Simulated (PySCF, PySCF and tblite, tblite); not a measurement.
# C₇H₁₂AlN: a path driven as a shift of bonds, and NMR exchange

Aim: the barrier and rate of a shift of bonds in C₇H₁₂AlN (`C#CC[N](C)[AlH][CH2]C=C`), and what it does to NMR lines.

Programs: PySCF 2.14.0 with density-fitted response routines of our own, and tblite 0.8.0. All values are computed, except where a source is named. Atoms count from 0 throughout.

### 1 The starting structure

21 atoms, charge 0, multiplicity 1; geometry from: force field or distance geometry start.

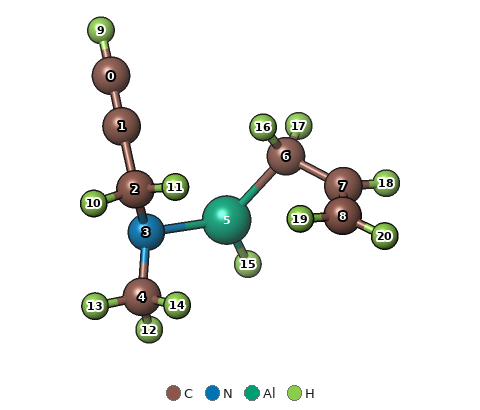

The starting geometry (carbon brown, nitrogen blue, aluminium teal, hydrogen green), atoms numbered.

### 2 GFN2-xTB relaxation, start minimum

Job settings and geometry (Å):

```
{"job": {"xc": "GFN2-xTB", "basis": "xTB", "kind": "relax"}, "charge": 0, "multiplicity": 1}
C     -3.324300     1.176500    -0.136400
C     -2.531100     0.344500     0.167300
C     -1.531600    -0.684300     0.560800
N     -0.992900    -1.330500    -0.649700
C     -0.314700    -2.585800    -0.256400
Al     0.257900    -0.200700    -1.601300
C      0.740800     1.615500    -0.896400
C      2.191600     1.676600    -0.491500
C      2.634200     1.089900     0.625400
H     -4.044800     1.915300    -0.406000
H     -2.076000    -1.420000     1.195900
H     -0.739300    -0.220200     1.170800
H      0.079300    -3.093900    -1.157200
H     -1.030500    -3.285700     0.206500
H      0.518300    -2.380800     0.448400
H      0.991700    -0.752900    -2.892300
H      0.096800     1.878300    -0.024300
H      0.548700     2.339700    -1.704200
H      2.883800     2.216700    -1.120300
H      1.957600     0.553100     1.284700
H      3.675700     1.165500     0.894800
```

Run with:

```console
$ OMP_NUM_THREADS=1 python ens_run.py task.json out
```

This one command runs the whole study; its stages follow in the order run.

Log:

```text
step      E/eV     max force
  0    -679.25096    2.004
  1    -679.25909    4.582
  2    -679.38785    0.846
  3    -679.42621    0.776
  4    -679.45758    0.883
  5    -679.48616    0.531
  6    -679.51366    0.492
  7    -679.54229    0.542
  8    -679.56964    0.578
  9    -679.59295    0.384
 10    -679.61246    0.380
 11    -679.63254    0.378
 12    -679.65541    0.440
 13    -679.68115    0.461
 14    -679.70336    0.320
 15    -679.71732    0.200
 16    -679.72689    0.190
 17    -679.73580    0.257
 18    -679.74356    0.249
 19    -679.74948    0.180
 20    -679.75517    0.165
 21    -679.76281    0.265
 22    -679.77324    0.374
 23    -679.78524    0.379
 24    -679.79550    0.260
 25    -679.80232    0.157
 26    -679.80745    0.177
 27    -679.81254    0.225
 28    -679.81794    0.186
 29    -679.82441    0.159
 30    -679.82855    0.162
 31    -679.83536    0.172
 32    -679.84151    0.201
 33    -679.84854    0.176
 34    -679.85454    0.166
 35    -679.85901    0.136
 36    -679.86207    0.125
 37    -679.86462    0.136
 38    -679.86724    0.171
 39    -679.87008    0.168
 40    -679.87368    0.113
 41    -679.87551    0.116
 42    -679.87874    0.161
 43    -679.88202    0.147
 44    -679.88547    0.134
 45    -679.88835    0.128
 46    -679.89094    0.105
 47    -679.89358    0.116
 48    -679.89619    0.098
 49    -679.89826    0.102
 50    -679.89985    0.091
 51    -679.90140    0.088
 52    -679.90327    0.103
 53    -679.90569    0.115
 54    -679.90842    0.177
 55    -679.91138    0.195
 56    -679.91487    0.140
 57    -679.92084    0.167
 58    -679.92531    0.171
 59    -679.93092    0.158
 60    -679.93423    0.300
 61    -679.93791    0.164
 62    -679.94290    0.183
 63    -679.94812    0.400
 64    -679.95375    0.188
 65    -679.95966    0.150
 66    -679.96388    0.150
 67    -679.96813    0.182
 68    -679.97252    0.189
 69    -679.97564    0.154
 70    -679.97841    0.130
 71    -679.98195    0.136
 72    -679.98609    0.135
 73    -679.98919    0.142
 74    -679.99224    0.116
 75    -679.99456    0.105
 76    -679.99651    0.108
 77    -679.99814    0.105
 78    -679.99978    0.104
 79    -680.00141    0.101
 80    -680.00295    0.084
 81    -680.00455    0.083
 82    -680.00626    0.088
 83    -680.00782    0.112
 84    -680.00953    0.120
 85    -680.01146    0.117
 86    -680.01358    0.100
 87    -680.01542    0.091
 88    -680.01682    0.089
 89    -680.01801    0.078
 90    -680.01935    0.118
 91    -680.02075    0.087
 92    -680.02198    0.057
 93    -680.02269    0.042
 94    -680.02318    0.040
 95    -680.02370    0.044
 96    -680.02422    0.049
 97    -680.02470    0.046
 98    -680.02520    0.049
 99    -680.02578    0.065
100    -680.02647    0.066
101    -680.02721    0.070
102    -680.02796    0.070
103    -680.02873    0.055
104    -680.02955    0.056
105    -680.03038    0.057
106    -680.03112    0.053
107    -680.03176    0.058
108    -680.03239    0.065
109    -680.03319    0.065
110    -680.03434    0.111
111    -680.03597    0.124
112    -680.03797    0.153
113    -680.04036    0.118
114    -680.04269    0.148
115    -680.04497    0.095
116    -680.04633    0.096
117    -680.04762    0.110
118    -680.04878    0.090
119    -680.04975    0.076
120    -680.05063    0.059
121    -680.05103    0.070
122    -680.05156    0.062
123    -680.05193    0.051
124    -680.05224    0.046
125    -680.05246    0.079
126    -680.05268    0.064
127    -680.05295    0.041
128    -680.05318    0.037
129    -680.05339    0.030
130    -680.05352    0.031
131    -680.05366    0.030
132    -680.05380    0.036
133    -680.05399    0.028
134    -680.05411    0.024
135    -680.05422    0.019
136    -680.05431    0.023
137    -680.05441    0.041
138    -680.05451    0.024
139    -680.05462    0.022
140    -680.05471    0.027
141    -680.05484    0.030
142    -680.05503    0.030
143    -680.05527    0.036
144    -680.05556    0.043
145    -680.05591    0.042
146    -680.05631    0.047
147    -680.05675    0.055
148    -680.05717    0.051
149    -680.05759    0.050
150    -680.05808    0.048
151    -680.05861    0.051
152    -680.05904    0.043
153    -680.05935    0.046
154    -680.05964    0.055
155    -680.05997    0.054
156    -680.06037    0.046
157    -680.06072    0.041
158    -680.06097    0.040
159    -680.06118    0.034
160    -680.06136    0.034
161    -680.06150    0.027
162    -680.06161    0.026
163    -680.06172    0.035
164    -680.06186    0.030
165    -680.06201    0.038
166    -680.06216    0.032
167    -680.06230    0.023
168    -680.06245    0.026
169    -680.06263    0.029
170    -680.06281    0.028
171    -680.06295    0.025
172    -680.06308    0.023
173    -680.06322    0.030
174    -680.06340    0.032
175    -680.06358    0.030
176    -680.06374    0.029
177    -680.06390    0.026
178    -680.06405    0.032
179    -680.06424    0.037
180    -680.06448    0.049
181    -680.06474    0.040
182    -680.06494    0.031
183    -680.06514    0.027
184    -680.06533    0.029
185    -680.06553    0.042
186    -680.06575    0.038
187    -680.06596    0.051
188    -680.06612    0.020
189    -680.06621    0.038
190    -680.06626    0.053
191    -680.06632    0.026
192    -680.06638    0.021
193    -680.06644    0.013
194    -680.06646    0.013
195    -680.06651    0.015
196    -680.06656    0.017
197    -680.06662    0.013
198    -680.06666    0.013
199    -680.06670    0.014
200    -680.06674    0.014
201    -680.06680    0.017
202    -680.06687    0.018
203    -680.06694    0.017
204    -680.06702    0.018
205    -680.06710    0.019
206    -680.06717    0.019
207    -680.06724    0.019
208    -680.06730    0.019
209    -680.06735    0.015
210    -680.06740    0.015
211    -680.06744    0.013
212    -680.06749    0.016
213    -680.06753    0.017
214    -680.06757    0.016
215    -680.06763    0.019
216    -680.06771    0.021
217    -680.06780    0.025
218    -680.06789    0.022
219    -680.06795    0.018
220    -680.06801    0.018
221    -680.06806    0.017
222    -680.06812    0.016
223    -680.06817    0.014
224    -680.06821    0.014
225    -680.06826    0.016
226    -680.06831    0.018
227    -680.06837    0.022
228    -680.06843    0.017
229    -680.06847    0.017
230    -680.06851    0.016
231    -680.06854    0.020
232    -680.06858    0.016
233    -680.06862    0.020
234    -680.06866    0.018
235    -680.06870    0.016
236    -680.06873    0.014
237    -680.06877    0.015
238    -680.06881    0.018
239    -680.06886    0.023
240    -680.06891    0.021
241    -680.06897    0.026
242    -680.06903    0.031
243    -680.06909    0.024
244    -680.06914    0.016
245    -680.06919    0.016
246    -680.06925    0.018
247    -680.06931    0.020
248    -680.06936    0.017
249    -680.06941    0.016
250    -680.06945    0.012
251    -680.06948    0.013
252    -680.06950    0.011
253    -680.06953    0.010
254    -680.06955    0.011
255    -680.06956    0.021
256    -680.06958    0.022
257    -680.06960    0.010
258    -680.06962    0.013
259    -680.06964    0.010
260    -680.06966    0.011
261    -680.06969    0.016
262    -680.06973    0.017
263    -680.06977    0.015
264    -680.06981    0.013
265    -680.06984    0.015
266    -680.06987    0.021
267    -680.06991    0.012
268    -680.06994    0.013
269    -680.06997    0.011
270    -680.07000    0.013
271    -680.07002    0.014
272    -680.07005    0.012
273    -680.07008    0.011
274    -680.07011    0.015
275    -680.07014    0.012
276    -680.07016    0.013
277    -680.07020    0.016
278    -680.07024    0.022
279    -680.07029    0.022
280    -680.07033    0.015
281    -680.07037    0.019
282    -680.07042    0.019
283    -680.07047    0.023
284    -680.07053    0.020
285    -680.07060    0.021
286    -680.07068    0.025
287    -680.07077    0.039
288    -680.07087    0.038
289    -680.07096    0.023
290    -680.07106    0.029
291    -680.07118    0.037
292    -680.07133    0.058
293    -680.07148    0.048
294    -680.07162    0.027
295    -680.07174    0.036
296    -680.07194    0.052
297    -680.07215    0.053
298    -680.07232    0.028
299    -680.07243    0.023
300    -680.07253    0.038
301    -680.07262    0.032
302    -680.07270    0.016
303    -680.07274    0.012
304    -680.07277    0.014
305    -680.07281    0.018
306    -680.07284    0.012
307    -680.07285    0.009
308    -680.07287    0.012
309    -680.07288    0.015
310    -680.07291    0.012
311    -680.07293    0.010
312    -680.07295    0.011
313    -680.07296    0.011
314    -680.07297    0.011
315    -680.07298    0.005
316    -680.07298    0.005
317    -680.07299    0.006
318    -680.07299    0.005
319    -680.07299    0.005
320    -680.07300    0.006
321    -680.07300    0.014
322    -680.07300    0.008
323    -680.07301    0.005
324    -680.07301    0.007
325    -680.07302    0.008
326    -680.07302    0.005
327    -680.07302    0.004
328    -680.07302    0.004
329    -680.07303    0.003
```

Run time: 4.9 s. Hardware: 1 thread of Arm Neoverse N1, shared host.

The energy fell by 0.822 eV, and the atoms moved 1.07 Å (root mean square).

### 3 Relaxed scan, to the middle

Job settings and geometry (Å):

```
{"job": {"xc": "GFN2-xTB", "basis": "xTB", "coordinate": [["d", [5, 6], 1], ["d", [5, 8], -1]], "kind": "drive"}, "charge": 0, "multiplicity": 1}
C     -2.894155     1.117925    -0.503444
C     -2.569210     0.036078    -0.082850
C     -1.927454    -1.189797     0.337454
N     -0.542299    -1.078573    -0.127988
C      0.288772    -2.154218     0.375286
Al    -0.388492     0.350724    -1.228730
C      0.714521     1.956649    -0.743068
C      2.028268     1.256117    -0.801134
C      2.695082     0.782383     0.244958
H     -3.361934     2.015745    -0.790121
H     -2.445548    -2.060518    -0.092735
H     -1.973783    -1.276965     1.434632
H      1.309843    -1.994071     0.035856
H     -0.054925    -3.130931     0.012251
H      0.284554    -2.178674     1.472370
H     -0.824990     0.121394    -2.691210
H      0.561833     2.386096     0.252931
H      0.689754     2.766947    -1.477080
H      2.437330     1.112643    -1.797063
H      2.334822     0.921576     1.250960
H      3.629091     0.256412     0.137440
```

Log:

```text
point  coordinate     E/eV
  0     -1.281     -680.06712
  1     -1.124     -680.05175
  2     -0.966     -680.03597
  3     -0.809     -680.00782
  4     -0.645     -679.99717
  5     -0.490     -679.97113
  6     -0.336     -679.92883
  7     -0.178     -679.87943
  8     -0.020     -679.81830
```

Wall time 4.8 s (1 thread of Arm Neoverse N1, shared host).

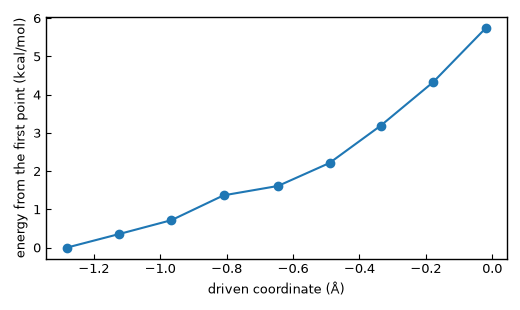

Energy along the scan.

### 4 Relaxed scan, from the middle, back

Job settings and geometry (Å):

```
{"job": {"xc": "GFN2-xTB", "basis": "xTB", "coordinate": [["d", [5, 6], 1], ["d", [5, 8], -1]], "kind": "drive"}, "charge": 0, "multiplicity": 1}
C     -2.454105     1.165987    -0.762879
C     -2.309381     0.066117    -0.289480
C     -1.841145    -1.186892     0.254180
N     -0.383787    -1.130408     0.157499
C      0.245490    -2.232440     0.855163
Al     0.066084     0.206757    -0.983998
C      0.592387     2.264953    -0.449926
C      1.774840     1.656379    -0.980184
C      2.215456     0.432230    -0.520714
H     -2.800902     2.086880    -1.137607
H     -2.267872    -2.032075    -0.308076
H     -2.167392    -1.281414     1.303109
H      1.324863    -2.150355     0.750998
H     -0.067016    -3.199022     0.440235
H     -0.007749    -2.228344     1.924268
H     -0.167510    -0.118175    -2.463378
H      0.529153     2.255468     0.640561
H      0.351072     3.241460    -0.852133
H      2.145037     2.010761    -1.935888
H      2.065001     0.212016     0.534203
H      3.111174    -0.002343    -0.940272
```

Log:

```text
point  coordinate     E/eV
  0     -0.191     -679.88490
  1     -0.343     -679.94020
  2     -0.490     -679.97713
  3     -0.640     -679.99914
  4     -0.792     -680.01248
  5     -0.946     -680.02753
  6     -1.100     -680.04357
  7     -1.251     -680.05112
```

Run time: 3.7 s. Hardware: 1 thread of Arm Neoverse N1, shared host.

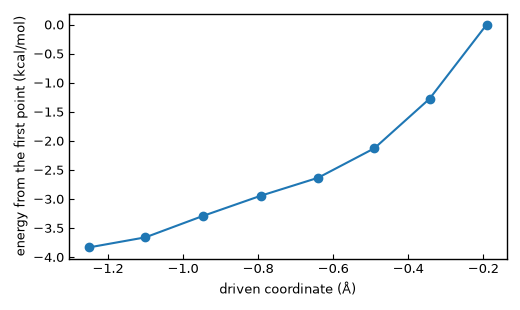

Energy along the scan.

### 5 Relaxed scan, from the middle, on

job is that of step 4.

Log:

```text
point  coordinate     E/eV
  0      0.134     -679.78165
  1      0.318     -679.81274
  2      0.475     -679.90102
  3      0.624     -679.94107
  4      0.778     -679.96420
  5      0.933     -679.97123
  6      1.089     -679.96894
  7      1.246     -679.96000
```

It took 5.4 s on 1 thread of Arm Neoverse N1, shared host.

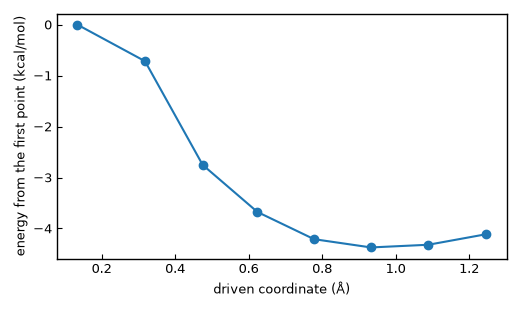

Energy along the scan.

### 6 Nudged elastic band, leg 1

Job settings and geometry (Å):

```
{"job": {"xc": "GFN2-xTB", "basis": "xTB", "kind": "neb"}, "charge": 0, "multiplicity": 1}
C     -2.889619     1.145317    -0.458730
C     -2.570000     0.060903    -0.040542
C     -1.932288    -1.168595     0.375136
N     -0.551703    -1.067430    -0.105744
C      0.280134    -2.142167     0.397952
Al    -0.406184     0.352772    -1.219315
C      0.718824     1.952262    -0.764431
C      2.021531     1.234068    -0.850116
C      2.704170     0.750668     0.181362
H     -3.354182     2.046497    -0.740128
H     -2.461329    -2.036617    -0.046894
H     -1.966975    -1.252843     1.472933
H      1.298382    -1.988087     0.047483
H     -0.070506    -3.120516     0.046130
H      0.286299    -2.157824     1.495213
H     -0.867832     0.115847    -2.672791
H      0.593677     2.386085     0.233490
H      0.688059     2.760720    -1.500219
H      2.407360     1.085543    -1.854516
H      2.367651     0.894520     1.194887
H      3.628652     0.212463     0.053624
```

Log:

```text
image   E - E0 / eV
  0       0.0000
  1       0.0177
  2       0.0639
  3       0.2500
  4       0.1188
  5       0.0894
  6       0.0793
```

It took 14 s on 1 thread of Arm Neoverse N1, shared host; peak memory 0.2 GiB.

The run did not converge, so its numbers are no properties of the molecule.

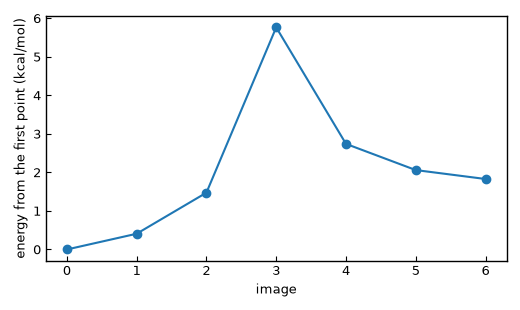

Energy along the band.

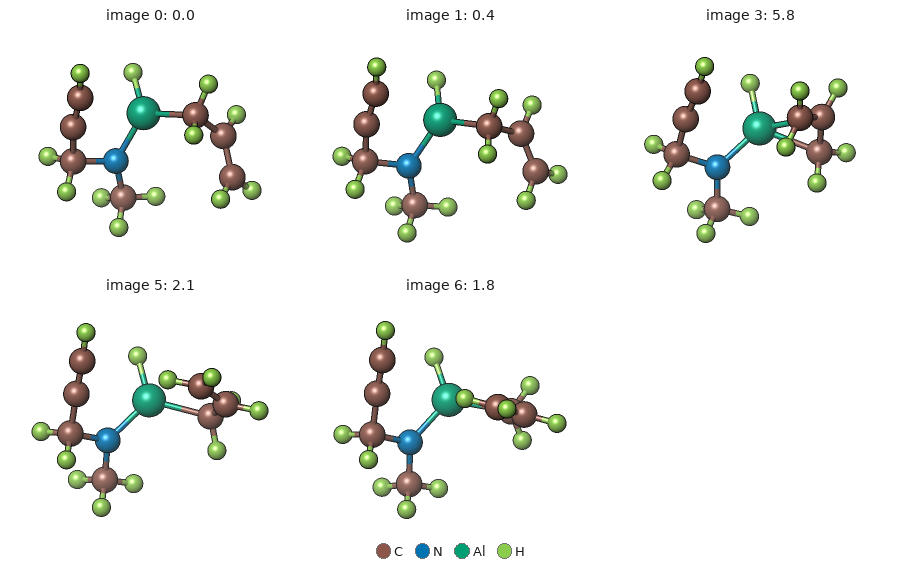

Images along the band, with energies in kcal/mol.

### 7 Saddle search, leg 1

Job settings and geometry (Å):

```
{"job": {"xc": "GFN2-xTB", "basis": "xTB", "kind": "saddle"}, "charge": 0, "multiplicity": 1}
C     -2.410389     1.212783    -0.513942
C     -2.264735     0.105069    -0.064128
C     -1.845369    -1.170633     0.469584
N     -0.388482    -1.172362     0.381004
C      0.214944    -2.260624     1.119675
Al     0.191042     0.070435    -0.797885
C      0.585015     2.237363    -0.230999
C      1.748660     1.684861    -0.764775
C      2.247338     0.432844    -0.327613
H     -2.715119     2.153068    -0.873256
H     -2.304520    -1.992782    -0.100631
H     -2.177900    -1.262423     1.516334
H      1.297446    -2.180130     1.037013
H     -0.094022    -3.236310     0.723623
H     -0.065731    -2.224872     2.181033
H     -0.183376    -0.127336    -2.265806
H      0.399100     2.074639     0.831901
H      0.257766     3.203959    -0.587796
H      2.098137     2.064421    -1.719136
H      2.227571     0.279115     0.752318
H      3.182625     0.108916    -0.766521
```

Log:

```text
step      E/eV     max force
  0    -679.78165   0.1210
  1    -679.78157   0.0950
  2    -679.78203   0.0163
  3    -679.78206   0.0860
  4    -679.78206   0.0740
  5    -679.78210   0.0284
  6    -679.78212   0.0000
lowest wavenumbers (cm-1): -216.5 55.0 63.5 84.5 109.2 125.3
```

It took 15 s on 1 thread of Arm Neoverse N1, shared host; peak memory 0.2 GiB.

Point group C1; 1 imaginary mode, 216i cm⁻¹, carried by Al5, C6, C7, C8. It was not shown to link both ends.

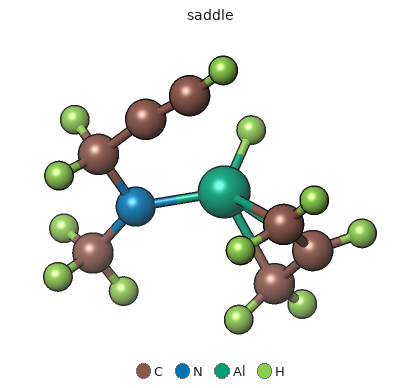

The saddle point.

### 8 Saddle search, leg 1

Job settings and geometry (Å):

```
{"job": {"xc": "GFN2-xTB", "basis": "xTB", "kind": "saddle"}, "charge": 0, "multiplicity": 1}
C     -2.409578     1.240133    -0.500851
C     -2.244773     0.124058    -0.087714
C     -1.877345    -1.174884     0.438251
N     -0.425031    -1.254299     0.346680
C      0.164035    -2.302632     1.150059
Al     0.392116    -0.214821    -0.869307
C      0.698390     2.346457    -0.124298
C      1.668396     1.716025    -0.808940
C      2.249890     0.431012    -0.361748
H     -2.663341     2.197471    -0.851435
H     -2.376704    -1.971701    -0.135022
H     -2.208734    -1.254398     1.486128
H      1.248565    -2.212980     1.077072
H     -0.128321    -3.299617     0.798287
H     -0.127913    -2.211369     2.203903
H     -0.150683    -0.152797    -2.298622
H      0.475852     2.065594     0.899240
H      0.224678     3.238041    -0.497034
H      1.936076     2.065173    -1.802508
H      2.326439     0.397644     0.731376
H      3.227984     0.227889    -0.793515
```

Log:

```text
step      E/eV     max force
  0    -679.82305   0.1171
  1    -679.85410   0.0925
  2    -679.87543   0.0885
  3    -679.89368   0.1828
  4    -679.88378   0.0675
  5    -679.89474   0.0557
  6    -679.90331   0.0690
  7    -679.90967   0.1314
  8    -679.90621   0.0517
  9    -679.91008   0.0578
 10    -679.91383   0.0657
 11    -679.91722   0.0540
 12    -679.92182   0.0841
 13    -679.92558   0.1043
 14    -679.92894   0.1233
 15    -679.93138   0.1405
 16    -679.93509   0.1131
 17    -679.93980   0.1615
 18    -679.94436   0.1807
 19    -679.94882   0.1666
 20    -679.95294   0.2024
 21    -679.95895   0.1610
 22    -679.96335   0.1690
 23    -679.96704   0.0950
 24    -679.96593   0.3072
 25    -679.96885   0.0878
 26    -679.97047   0.0621
 27    -679.97201   0.1051
 28    -679.97354   0.0873
 29    -679.97451   0.1529
 30    -679.97429   0.1115
 31    -679.97521   0.0729
 32    -679.97599   0.0731
 33    -679.97678   0.0699
 34    -679.97746   0.0517
 35    -679.97681   0.1770
 36    -679.97784   0.0355
 37    -679.97808   0.0467
 38    -679.97819   0.0291
 39    -679.97826   0.0263
 40    -679.97826   0.0197
 41    -679.97830   0.0022
lowest wavenumbers (cm-1): -29.8 41.0 67.5 72.8 78.9 112.3
```

Run time: 26 s. Hardware: 1 thread of Arm Neoverse N1, shared host; peak memory 0.2 GiB.

Point group C1; 1 imaginary mode, 30i cm⁻¹, carried by C6, C8, C4. It was not shown to link both ends.

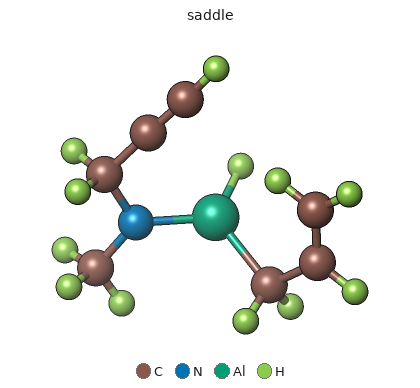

The saddle point.

[end of part 1 of 2]
